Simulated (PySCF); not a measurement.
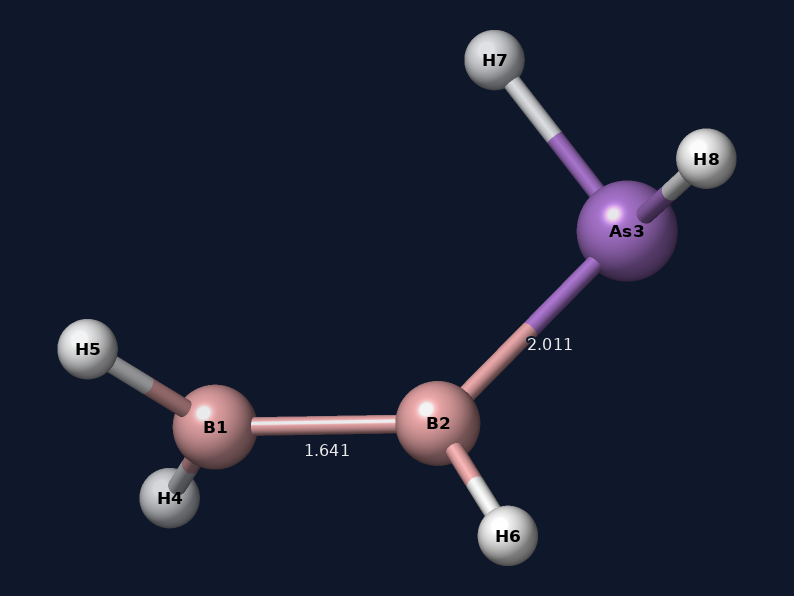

The numbers beside the sticks are distances in Å. Sticks don't show bond order. Computed geometry: PBE0-D3(BJ)/def2-SVP optimisation. No frequency run is at hand to confirm it as a minimum.

Which of the marked bonds are single, double, triple or aromatic?

B1–B2 single; B2–As3 single.

Write the SMILES.

BB[AsH2]

The PBE0-D3(BJ)/def2-SVP geometry optimisation behind this (8 atoms in its input) took 18 s of wall time on one thread of Arm Neoverse V1, with a peak memory of 0.36 GiB. The host was shared, so the time is rough.
